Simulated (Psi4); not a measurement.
# A workflow on GaSiH4F (SMILES [F][GaH][SiH3]), part 3 of 3

Psi4 1.11. Earlier steps stand in the parts before.

### Step 6. The doublet anion: a geometry optimisation at UMP2/def2-SVPD (density fitting, density fitting for correlation) (run 5)

Contents of fgah4si.xyz:

```xyz
7
FGaH4Si
F      0.225654    -2.172261     1.344014
Ga     0.020372    -0.396421     1.282477
Si    -0.029233     0.455399    -0.979145
H     -0.088080     0.237907     2.696249
H     -1.191562    -0.128592    -1.695116
H     -0.148864     1.935208    -0.991843
H      1.219645     0.064280    -1.679813
```

Contents of run.py:

```python
import psi4

psi4.set_memory('1600 MB')
psi4.set_num_threads(1)
psi4.set_output_file('output.dat', False)

with open('fgah4si.xyz') as f:
    atoms = ''.join(f.readlines()[2:])
geom = psi4.geometry('-1 2\n' + atoms + 'symmetry c1')

psi4.set_options({
    'reference': 'uhf',
    'geom_maxiter': 50,
    'num_frozen_docc': 15,
})

result = psi4.optimize("mp2/def2-SVPD")
print('E =', round(result, 9))
print(geom.to_string(dtype='xyz', units='Angstrom'))
```

On the command line:

```sh
$ python run.py
```

output.dat:

```text
Psi4 1.11 release

gradient() will perform analytic gradient computation.
    For method 'MP2', SCF Algorithm Type (re)set to DISK_DF.

   => Loading Basis Set <=

    Name: DEF2-SVPD
    Role: ORBITAL
    Keyword: BASIS

         ---------------------------------------------------------
                                   SCF
                              UHF Reference
                        1 Threads,   1525 MiB Core
         ---------------------------------------------------------

  ==> Geometry <==

    Molecular point group: c1
    Full point group: C1

    Geometry (in Angstrom), charge = -1, multiplicity = 2:

       Center              X                  Y                   Z               Mass
    ------------   -----------------  -----------------  -----------------  -----------------
         F            0.186774762532    -1.724282352759     0.636509947106    18.998403162730
         GA          -0.018507237468     0.051557647241     0.574972947106    68.925573500000
         SI          -0.068112237468     0.903377647241    -1.686649052894    27.976926534650
         H           -0.126959237468     0.685885647241     1.988744947106     1.007825032230
         H           -1.230441237468     0.319386647241    -2.402620052894     1.007825032230
         H           -0.187743237468     2.383186647241    -1.699347052894     1.007825032230
         H            1.180765762532     0.512258647241    -2.387317052894     1.007825032230

  Running in c1 symmetry.

  Rotational constants: A =      0.40944  B =      0.09357  C =      0.07825 [cm^-1]
  Rotational constants: A =  12274.64354  B =   2805.01122  C =   2345.73655 [MHz]
  Nuclear repulsion =  245.422221204032269

  Charge       = -1
  Multiplicity = 2
  Electrons    = 59
  Nalpha       = 30
  Nbeta        = 29

  ==> Algorithm <==

  SCF Algorithm Type is DISK_DF.
  DIIS enabled.
  MOM disabled.
  Fractional occupation disabled.
  Guess Type is SAD.
  Energy threshold   = 1.00e-10
  Density threshold  = 1.00e-10
  Integral threshold = 1.00e-12

  ==> Primary Basis <==

  Basis Set: DEF2-SVPD
    Blend: DEF2-SVPD
    Number of shells: 49
    Number of basis functions: 117
    Number of Cartesian functions: 125
    Spherical Harmonics?: true
    Max angular momentum: 2

   => Loading Basis Set <=

    Name: (DEF2-SVPD AUX)
    Role: JKFIT
    Keyword: DF_BASIS_SCF

  ==> Integral Setup <==

  ==> DiskDFJK: Density-Fitted J/K Matrices <==

    J tasked:                  Yes
    K tasked:                  Yes
    wK tasked:                  No
    Integrals threads:           1
    Memory [MiB]:             1144
    Algorithm:                Core
    Integral Cache:           SAVE
    Schwarz Cutoff:          1E-12
    Fitting Condition:       1E-10

   => Auxiliary Basis Set <=

  Basis Set: (DEF2-SVPD AUX)
    Blend: DEF2-UNIVERSAL-JKFIT
    Number of shells: 147
    Number of basis functions: 543
    Number of Cartesian functions: 699
    Spherical Harmonics?: true
    Max angular momentum: 5

  Minimum eigenvalue in the overlap matrix is 3.8999809905E-04.
  Reciprocal condition number of the overlap matrix is 5.5751660341E-05.
    Using symmetric orthogonalization.

  ==> Pre-Iterations <==

  SCF Guess: Superposition of Atomic Densities via on-the-fly atomic UHF (no occupation information).

   -------------------------
    Irrep   Nso     Nmo
   -------------------------
     A        117     117
   -------------------------
    Total     117     117
   -------------------------

  ==> Iterations <==

                           Total Energy        Delta E     RMS |[F,P]|

   @DF-UHF iter SAD: -2308.70547569314340   -2.30871e+03   0.00000e+00
   @DF-UHF iter   1: -2311.91936273116607   -3.21389e+00   2.00011e-02 DIIS/ADIIS
   @DF-UHF iter   2: -2305.43124811637426    6.48811e+00   4.87630e-02 DIIS/ADIIS
   @DF-UHF iter   3: -2313.51510094751075   -8.08385e+00   3.26979e-03 DIIS/ADIIS
   @DF-UHF iter   4: -2313.55897211267575   -4.38712e-02   5.21572e-04 DIIS/ADIIS
   @DF-UHF iter   5: -2313.56189091176793   -2.91880e-03   1.27911e-04 DIIS/ADIIS
   @DF-UHF iter   6: -2313.56224073089288   -3.49819e-04   5.82525e-05 DIIS
   @DF-UHF iter   7: -2313.56229676777320   -5.60369e-05   2.67087e-05 DIIS
   @DF-UHF iter   8: -2313.56231477602751   -1.80083e-05   9.85997e-06 DIIS
   @DF-UHF iter   9: -2313.56231941017040   -4.63414e-06   3.30681e-06 DIIS
   @DF-UHF iter  10: -2313.56232004402773   -6.33857e-07   1.22904e-06 DIIS
   @DF-UHF iter  11: -2313.56232013199588   -8.79681e-08   5.88685e-07 DIIS
   @DF-UHF iter  12: -2313.56232015525302   -2.32571e-08   2.80318e-07 DIIS
   @DF-UHF iter  13: -2313.56232016161675   -6.36373e-09   1.15537e-07 DIIS
   @DF-UHF iter  14: -2313.56232016288322   -1.26647e-09   5.98970e-08 DIIS
   @DF-UHF iter  15: -2313.56232016328750   -4.04270e-10   3.62120e-08 DIIS
   @DF-UHF iter  16: -2313.56232016349031   -2.02817e-10   1.71614e-08 DIIS
   @DF-UHF iter  17: -2313.56232016352897   -3.86535e-11   7.08955e-09 DIIS
   @DF-UHF iter  18: -2313.56232016353806   -9.09495e-12   3.10795e-09 DIIS
   @DF-UHF iter  19: -2313.56232016353624    1.81899e-12   1.18333e-09 DIIS
   @DF-UHF iter  20: -2313.56232016353715   -9.09495e-13   4.87706e-10 DIIS
   @DF-UHF iter  21: -2313.56232016353488    2.27374e-12   2.02295e-10 DIIS
   @DF-UHF iter  22: -2313.56232016353761   -2.72848e-12   1.02086e-10 DIIS
   @DF-UHF iter  23: -2313.56232016353579    1.81899e-12   3.80948e-11 DIIS
  Energy and wave function converged.

  ==> Post-Iterations <==

[... 55 lines left out ...]
    Two-Electron Energy =                1170.3910539039991363
[... 130 lines left out ...]
  PCG_CONVERGENCE               => (empty)
[... 172 lines left out ...]
	                                 ==> Convergence Check <==
[... 124 lines left out ...]
   @DF-UHF iter   5: -2313.56695930768501   -4.26131e-06   4.54630e-06 DIIS
[... 9 lines left out ...]
   @DF-UHF iter  15: -2313.56696259161799   -1.81899e-12   1.34171e-09 DIIS
[... 12 lines left out ...]
   @S   Observed:                5.000000000E-01
[... 83 lines left out ...]
  DIE_IF_NOT_CONVERGED          => (empty)
[... 103 lines left out ...]
	For this energy convergence, default residual convergence is:     3.16e-07
[... 219 lines left out ...]
   @DF-UHF iter   0: -2313.56704404990296   -2.31357e+03   3.11976e-03
[... 9 lines left out ...]
   @DF-UHF iter  10: -2313.56965423745805   -1.54191e-08   1.75305e-07 DIIS
[... 9 lines left out ...]
  Energy and wave function converged.
[... 22 lines left out ...]
    Two-Electron Energy =                1168.2015875598069670
[... 130 lines left out ...]
  PCG_CONVERGENCE               => (empty)
[... 172 lines left out ...]
	                                 ==> Convergence Check <==
[... 93 lines left out ...]
   @DF-UHF iter   5: -2313.56917858989254   -9.10649e-05   1.72600e-05 DIIS
[... 9 lines left out ...]
   @DF-UHF iter  15: -2313.56920013836771    1.81899e-12   1.54629e-09 DIIS
[... 12 lines left out ...]
   @S   Observed:                5.000000000E-01
[... 83 lines left out ...]
  DIE_IF_NOT_CONVERGED          => (empty)
[... 103 lines left out ...]
	For this energy convergence, default residual convergence is:     3.16e-07
[... 219 lines left out ...]
   @DF-UHF iter   0: -2313.56775958218350   -2.31357e+03   2.24017e-03
[... 9 lines left out ...]
   @DF-UHF iter  10: -2313.57439800379007   -5.21595e-10   3.86724e-08 DIIS
[... 12 lines left out ...]
   @S^2 Expected:                7.500000000E-01
[... 42 lines left out ...]
 Dipole X            :          1.5831429           -1.8338544           -0.2507115
[... 129 lines left out ...]
  R_CONVERGENCE                 => (empty)
[... 155 lines left out ...]
	   Step    Total Energy     Delta E     Max Force     RMS Force      Max Disp      RMS Disp
[... 88 lines left out ...]
   @DF-UHF iter   7: -2313.57724352007972   -3.24850e-07   1.31534e-06 DIIS
[... 9 lines left out ...]
   @DF-UHF iter  17: -2313.57724359390977   -2.27374e-12   1.11652e-10 DIIS
[... 22 lines left out ...]
    Nuclear Repulsion Energy =            244.8779251028461488
[... 99 lines left out ...]
  MAX_MOGRAD_CONVERGENCE        => (empty)
[... 109 lines left out ...]
	DF-SCS(N)-MP2 Total Energy (a.u.)  : -2313.82962261907414
[... 250 lines left out ...]
	  Convergence Criteria     1.00e-06 *    3.00e-04 *             o    1.20e-03 *             o
[... 87 lines left out ...]
   @DF-UHF iter   8: -2313.58528197370060   -2.24645e-10   4.19381e-08 DIIS
[... 12 lines left out ...]
   @S^2 Observed:                7.563251069E-01
[... 42 lines left out ...]
 Dipole Y            :         -4.3365154            4.7463405            0.4098251
[... 144 lines left out ...]
	Warning: cc_lambda option is changed to TRUE
[... 141 lines left out ...]
	  Convergence Criteria     1.00e-06 *    3.00e-04 *             o    1.20e-03 *             o
[... 87 lines left out ...]
   @DF-UHF iter   8: -2313.58529508654465   -6.00267e-11   1.53438e-08 DIIS
[... 12 lines left out ...]
   @S^2 Observed:                7.563459578E-01
[... 42 lines left out ...]
 Dipole Y            :         -4.3059097            4.7204805            0.4145708
[... 144 lines left out ...]
	Warning: cc_lambda option is changed to TRUE
[... 141 lines left out ...]
	  Convergence Criteria     1.00e-06 *    3.00e-04 *             o    1.20e-03 *             o
[... 87 lines left out ...]
   @DF-UHF iter   8: -2313.58528390020547   -2.81943e-11   1.52179e-08 DIIS
[... 12 lines left out ...]
   @S   Expected:                5.000000000E-01
[... 42 lines left out ...]
 Dipole Z            :          9.3322711           -9.4396006           -0.1073296
[... 144 lines left out ...]
	For this residual convergence, default PCG convergence is:     1.00e-07
[... 218 lines left out ...]
                           Total Energy        Delta E     RMS |[F,P]|
[... 10 lines left out ...]
   @DF-UHF iter   9: -2313.58527734937070   -1.81899e-12   2.43610e-09 DIIS
[... 12 lines left out ...]
   @S   Observed:                5.000000000E-01
[... 119 lines left out ...]
  DIE_IF_NOT_CONVERGED          => (empty)
[... 103 lines left out ...]
	For this energy convergence, default residual convergence is:     3.16e-07
[... 11 lines left out ...]
	MO spaces...

	 FC   AOCC   BOCC  AVIR   BVIR   FV
	------------------------------------------
	 15    15    14    87     88     0
	Reading DF integrals from disk ...
	Number of basis functions in the DF-HF basis: 543
	Number of basis functions in the DF-CC basis: 377

	Minimum required memory for amplitudes:     38.98 MB

	Computing DF-MP2 energy using SCF MOs (Canonical DF-MP2)...
	=======================================================================
	Nuclear Repulsion Energy (a.u.)    :   238.94056159930523
	DF-HF Energy (a.u.)                : -2313.58527734937161
	REF Energy (a.u.)                  : -2313.58527734937161
	Alpha-Alpha Contribution (a.u.)    :    -0.07415102925210
	Alpha-Beta Contribution (a.u.)     :    -0.39248486564529
	Beta-Beta Contribution (a.u.)      :    -0.06814650069960
	Scaled_SS Correlation Energy (a.u.):    -0.04743250998390
	Scaled_OS Correlation Energy (a.u.):    -0.47098183877435
	DF-SCS-MP2 Total Energy (a.u.)     : -2314.10369169812930
	DF-SOS-MP2 Total Energy (a.u.)     : -2314.09550767471046
	DF-SCS(N)-MP2 Total Energy (a.u.)  : -2313.83572100208630
	DF-MP2 Correlation Energy (a.u.)   :    -0.53478239559700
	DF-MP2 Total Energy (a.u.)         : -2314.12005974496878
	=======================================================================

	Computing unrelaxed response density matrices...

	Forming independent-pairs...
	Number of alpha independent-pairs:2610
	Number of beta independent-pairs :2552
	Computing the generalized Fock matrix (GFM)...
	Computing the orbital gradient...
	Forming effective orbital gradient...
	Solving orbital Z-vector equations...

	            PCG Solver
	   ------------------------------
	Iter     RMS Z Vector        RMS Residual
	----    ---------------    ---------------
	  1         3.15e-04         3.87e-04
	  2         3.02e-04         7.61e-05
	  3         7.24e-05         3.15e-05
[... 6 lines of this table left out ...]
	 10         9.11e-08         3.51e-08

	Computing the relaxed PDMs and GFM...

	total time  =          4 seconds =       0.07 minutes

	Forming Gamma^tilde...
	Backtransforming OPDM, TPDM, and GFM to the AO basis...

	total time  =          2 seconds =       0.03 minutes
    Molecular point group: c1
    Full point group: C1

    Geometry (in Bohr), charge = -1, multiplicity = 2:

       Center              X                  Y                   Z
    ------------   -----------------  -----------------  -----------------
         F            0.112027323047    -3.362145833821     1.099332102474
         GA           0.248584815562     0.167798484330     1.145219883839
         SI          -0.549866960770     1.608899033405    -3.213054014760
         H           -1.791405178697     1.110527924679     3.171804626368
         H           -3.002220853714     0.939454939952    -4.503023375392
         H           -0.460800980606     4.443971041239    -3.438800179192
         H            1.405937905137     0.747129601009    -5.082004319293

  -Total gradient:
     Atom            X                  Y                   Z
    ------   -----------------  -----------------  -----------------
       1        0.000006885321     0.000014337229    -0.000012729845
       2       -0.000010447644    -0.000034602072     0.000039231419
       3        0.000001528331    -0.000012076440     0.000023423403
       4        0.000006118193     0.000015243492    -0.000008902660
       5        0.000001554144     0.000002985677    -0.000010244425
       6       -0.000001704074     0.000004068710    -0.000016287566
       7       -0.000003934272     0.000010043403    -0.000014490321

    			-----------------------------------------

    			 OPTKING 3.0: for geometry optimizations

    			        with contributions from

    			-----------------------------------------

	                            ===> Fragment 1 <==

	 Z (Atomic Numbers)          Masses                          Geom
	       9.000000            18.998403          0.11202732 -3.36214583  1.09933210
	      31.000000            68.925573          0.24858482  0.16779848  1.14521988
	      14.000000            27.976927         -0.54986696  1.60889903 -3.21305401
	       1.000000             1.007825         -1.79140518  1.11052792  3.17180463
	       1.000000             1.007825         -3.00222085  0.93945494 -4.50302338
	       1.000000             1.007825         -0.46080098  4.44397104 -3.43880018
	       1.000000             1.007825          1.40593791  0.74712960 -5.08200432

	 - Coordinate -           - BOHR/RAD -       - ANG/DEG -
	 R(1,2)           =         3.532883           1.869521
	 R(2,3)           =         4.659275           2.465582
	 R(2,4)           =         3.026110           1.601349
[... 17 lines of this table left out ...]
	 D(4,2,3,7)       =         3.123473         178.961846

	        --- Internal Coordinate Step in ANG or DEG, aJ/ANG or AJ/DEG ---
	-------------------------------------------------------------------------------
	           Coordinate      Previous         Force          Change          New
	           ----------      --------        ------          ------        ------
	               R(1,2)       1.86952        0.00012        0.00005       1.86957
	               R(2,3)       2.46558       -0.00015       -0.00011       2.46547
	               R(2,4)       1.60135        0.00004        0.00001       1.60136
[... 17 lines of this table left out ...]
	           D(4,2,3,7)     178.96185        0.00000        0.05860     179.02044
	-------------------------------------------------------------------------------

	                                 ==> Convergence Check <==

	Measures of convergence in internal coordinates in au.

	Criteria marked as inactive (o), active & met (*), and active & unmet ( ).

	----------------------------------------------------------------------------------------------
	   Step    Total Energy     Delta E     Max Force     RMS Force      Max Disp      RMS Disp
	----------------------------------------------------------------------------------------------
	  Convergence Criteria     1.00e-06 *    3.00e-04 *             o    1.20e-03 *             o
	----------------------------------------------------------------------------------------------
	    15   -2314.12005974   -3.04e-07 *    2.87e-05 *    1.52e-05 o    1.10e-03 *    5.55e-04 o  ~
	----------------------------------------------------------------------------------------------

Next Geometry in Ang
	Fragment 1 (Ang)

	    F   0.0601068354  -1.7789581413   0.5818576889
	   Ga   0.1313596042   0.0890970860   0.6058935381
	   Si  -0.2911418707   0.8514855540  -1.7003580706
	    H  -0.9484469333   0.5871323387   1.6784238081
	    H  -1.5890092670   0.4976766818  -2.3829289554
	    H  -0.2432806684   2.3516976339  -1.8197766654
	    H   0.7437302296   0.3947021017  -2.6890867271

    Final optimized geometry and variables:
    Molecular point group: c1
    Full point group: C1

    Geometry (in Angstrom), charge = -1, multiplicity = 2:

    F            0.059282306329    -1.779170954207     0.581741495587
    GA           0.131545419314     0.088795133893     0.606024263734
    SI          -0.290977064540     0.851392702747    -1.700274961263
    H           -0.947970795643     0.587666069553     1.678446724972
    H           -1.588706857183     0.497138144674    -2.382897349372
    H           -0.243845377591     2.351648199901    -1.819734686876
    H            0.743990299016     0.395363958271    -2.689280870296

[set-up sections that repeat, and orbital energies of the middle runs, are left out above]
```

On the terminal:

```text
Optimizer: Optimization complete!
E = -2314.120059745
7
-1 2 FGaH4Si
F                     0.059282306329    -1.779170954207     0.581741495587
Ga                    0.131545419314     0.088795133893     0.606024263734
Si                   -0.290977064540     0.851392702747    -1.700274961263
H                    -0.947970795643     0.587666069553     1.678446724972
H                    -1.588706857183     0.497138144674    -2.382897349372
H                    -0.243845377591     2.351648199901    -1.819734686876
H                     0.743990299016     0.395363958271    -2.689280870296
```

It took 2.5 min on 1 thread of Intel Xeon Platinum 8375C at 2.90GHz (Ice Lake), shared host; peak memory 0.76 GiB.

The path in brief:

```tsv
step	energy from the first frame kept (eV)	largest force (eV/Å)
0	0.0000	1.6479
1	-0.1461	0.6673
2	-0.2186	0.7003
3	-0.2229	2.2549
4	-0.3296	1.3063
5	-0.3812	1.3171
6	-0.4866	0.5413
7	-0.5158	0.1902
8	-0.5274	0.0879
9	-0.5352	0.0731
10	-0.5376	0.0558
11	-0.5389	0.0248
12	-0.5392	0.0167
13	-0.5392	0.0068
14	-0.5393	0.0027
```

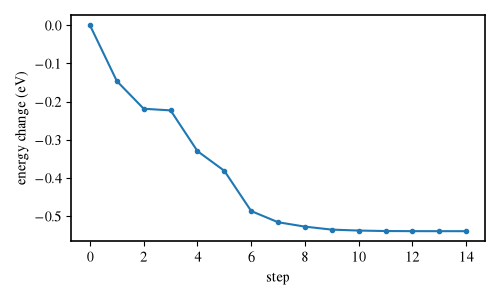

Energy along the run.

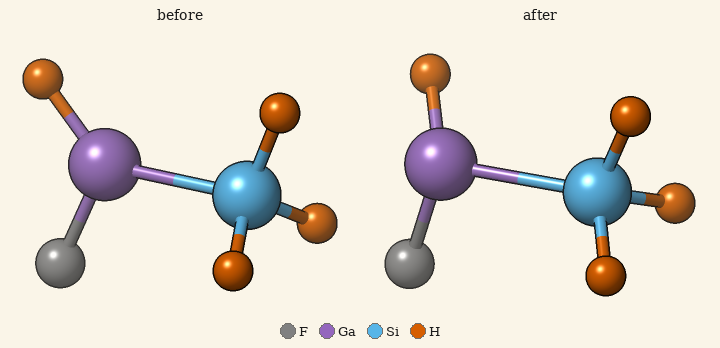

Before and after, at one scale.

After the run. Bond lengths: F1–Ga2 1.870 Å, Ga2–Si3 2.466 Å, Ga2–H4 1.601 Å, Si3–H5 1.509 Å, Si3–H6 1.506 Å, Si3–H7 1.502 Å. Angles: F1–Ga2–Si3 106.9°, F1–Ga2–H4 107.1°, Si3–Ga2–H4 114.5°, Ga2–Si3–H5 119.9°, Ga2–Si3–H6 112.1°, Ga2–Si3–H7 113.8°, H5–Si3–H6 103.0°, H5–Si3–H7 102.9°, H6–Si3–H7 103.2°.

### Step 7. What came out

What follows sums up all 3 parts.

| quantity | value |
| --- | --- |
| run 1, MP2/def2-SVPD: total energy at the end | -2314.09654 Eh |
| run 1, MP2/def2-SVPD: correlation energy (15 core orbitals frozen) | -524.0 mEh |
| doublet cation, run 2: total energy | -2313.71722 Eh |
| doublet cation, run 2: HOMO energy (Hartree–Fock orbitals) (highest over α and β) | -18.87 eV |
| doublet cation, run 2: LUMO energy (Hartree–Fock orbitals) (lowest over α and β) | -8.87 eV |
| doublet cation, run 2: correlation energy (15 core orbitals frozen) | -504.4 mEh |
| doublet cation, run 2: ⟨S²⟩ of the reference determinant | 0.785 |
| doublet cation, run 3: total energy at the end | -2313.75367 Eh |
| doublet cation, run 3: HOMO energy (Hartree–Fock orbitals) (highest over α and β) | -16.14 eV |
| doublet cation, run 3: LUMO energy (Hartree–Fock orbitals) (lowest over α and β) | -6.47 eV |
| doublet cation, run 3: correlation energy (15 core orbitals frozen) | -497.4 mEh |
| doublet cation, run 3: ⟨S²⟩ of the reference determinant | 0.758 |
| doublet anion, run 4: total energy | -2314.10024 Eh |
| doublet anion, run 4: HOMO energy (Hartree–Fock orbitals) (highest over α and β) | -0.26 eV |
| doublet anion, run 4: LUMO energy (Hartree–Fock orbitals) (lowest over α and β) | 5.13 eV |
| doublet anion, run 4: correlation energy (15 core orbitals frozen) | -537.9 mEh |
| doublet anion, run 4: ⟨S²⟩ of the reference determinant | 0.769 |
| doublet anion, run 5: total energy at the end | -2314.12006 Eh |
| doublet anion, run 5: HOMO energy (Hartree–Fock orbitals) (highest over α and β) | -2.06 eV |
| doublet anion, run 5: LUMO energy (Hartree–Fock orbitals) (lowest over α and β) | 5.18 eV |
| doublet anion, run 5: correlation energy (15 core orbitals frozen) | -534.8 mEh |
| doublet anion, run 5: ⟨S²⟩ of the reference determinant | 0.756 |
| adiabatic electron affinity (to the doublet anion, no zero-point term) | 0.640 eV |
| adiabatic ionisation energy (to the doublet cation, no zero-point term) | 9.330 eV |

**Reading.** The adiabatic electron affinity (to the doublet anion, no zero-point term) is 0.64 eV (14.8 kcal/mol). The adiabatic ionisation energy (to the doublet cation, no zero-point term) is 9.33 eV (900 kJ/mol). The optimisation (run 1, MP2/def2-SVPD) took 6 steps and changed the energy by -0.008 eV. The optimisation (doublet cation, run 3) took 14 steps and changed the energy by -0.992 eV. The optimisation (doublet anion, run 5) took 15 steps and changed the energy by -0.539 eV.
